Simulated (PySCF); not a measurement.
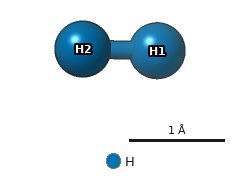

H2, before the relaxation. A ball-and-stick model, seen from a free direction.

The start comes from GFN2-xTB. Its atoms were then displaced at random by about 0.01 Å.

All numbers below come from PBE0-D3(BJ)/def2-TZVP geometry optimisation, gas phase in PySCF 2.14.0, density-fitted response routines.

```xyz
2

H     0.4101   -0.0290    0.0019
H    -0.3926    0.0001   -0.0141
```

Q: What does the optimiser find from here?

A: The largest moves after the best rigid fit, 0.028 Å, are those of H1 and H2. Some distances before and after: H1–H2 0.803 → 0.747 Å. The energy falls by 1.21 kcal/mol in 3 geometry steps.

The structure at the end:

```xyz
2

H     0.3817   -0.0279    0.0014
H    -0.3642   -0.0009   -0.0135
```

The PBE0-D3(BJ)/def2-TZVP geometry optimisation behind this (2 atoms in its input) needed 0.75 s on one thread of Arm Neoverse V1, with a peak memory of 0.22 GiB. The host was shared with other jobs.
